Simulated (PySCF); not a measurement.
# C$_{4}$H$_{7}$OPSi: what the fields show

Input

```
{"job": {"kind": "uv", "xc": "wB97X-D", "basis": "def2-SVPD", "nstates": 8, "ntriplets": 3}, "charge": 0, "multiplicity": 1}
C     -1.816223     1.476665     0.247842
Si    -1.103594    -0.112712    -0.510922
P     -1.805543    -1.884500     0.695064
C      0.753323    -0.015589    -0.466842
C      1.960840    -0.023492    -0.365179
C      3.384541    -0.017344    -0.268319
O      4.030254     0.557070     0.568446
H     -1.551089     2.346724    -0.344657
H     -1.442975     1.635363     1.256448
H     -2.900440     1.424830     0.300377
H     -1.489691    -0.310683    -1.914656
H     -0.940392    -1.671729     1.754901
H     -0.942865    -2.785846     0.094510
H      3.863175    -0.619229    -1.069179
```

Command:

```sh
OMP_NUM_THREADS=1 python probes_run.py task.json out
```

Geometry: GFN2-xTB.

Level of theory: wB97X-D/def2-SVPD, SCF density, gas phase (PySCF 2.14.0).

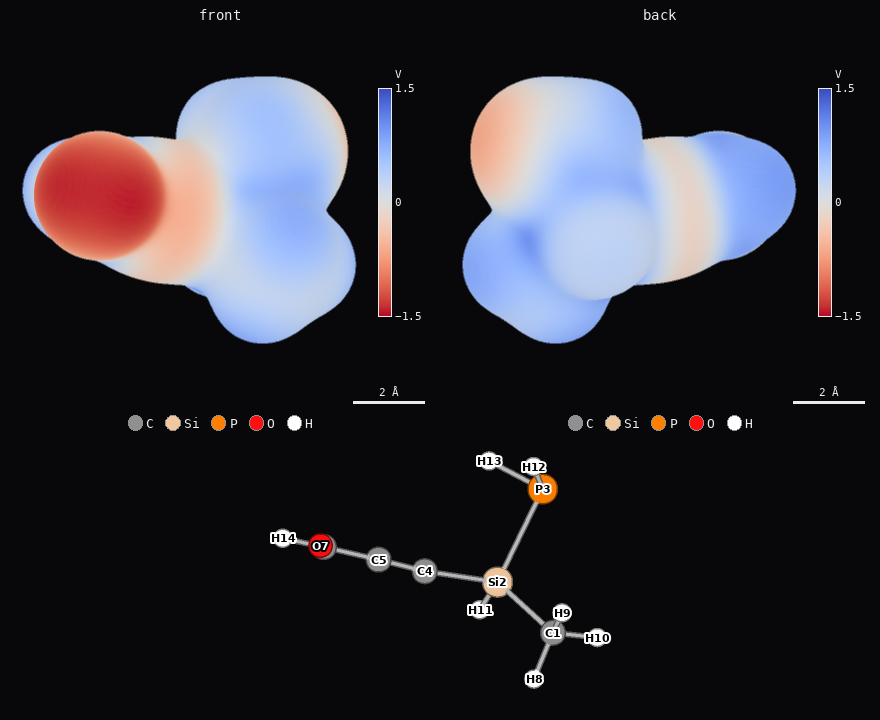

Figure 1. The molecular electrostatic potential painted on the density surface at 0.001 e/bohr³, seen from the front and from behind; the colour scale runs from red (negative) to blue (positive). The bare structure is drawn below in the same view.

> Which sites attract a positive test charge, and which a negative one?

A positive charge is drawn to the negative regions and a negative charge to the positive ones. The most negative region (about −1.4 V, or −32 kcal/mol for a unit charge) lies over O7, the most positive (about +0.9 V, or +21 kcal/mol for a unit charge) over Si2 and H14. O7 is a likely acceptor of a hydrogen bond.

> How polar is the molecule by this calculation?

Its dipole moment is 2.67 D.

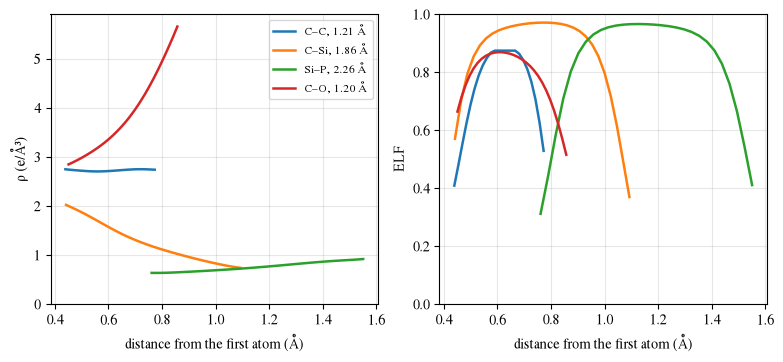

Figure 2. Electron density and electron localisation function along straight lines between neighbouring atoms. The curves leave out the atomic cores.

> Compare the contacts.

C–C (1.21 Å): the density is about 2.7 e/Å³ at the midpoint; the ELF peaks at about 0.85 between the atoms; a short, multiple covalent bond.
C–Si (1.86 Å): ρ at the midpoint is about 0.92 e/Å³; the ELF peaks at about 1 between the atoms; a shared electron pair.
Si–P (2.26 Å): ρ is about 0.74 e/Å³ halfway, with its minimum of 0.64 e/Å³ about 0.8 Å from Si; the ELF peaks at about 0.95 between the atoms: localised, covalent bonding.
C–O (1.20 Å): the density is about 3.4 e/Å³ at the midpoint; the ELF peaks at about 0.85 between the atoms (a multiple bond).

Timing: the TDDFT wB97X-D/def2-SVPD run behind this (14 atoms in its input) took 55 s of wall time on one thread of Arm Neoverse V1, with a peak memory of 0.87 GiB. The host was shared with other jobs.
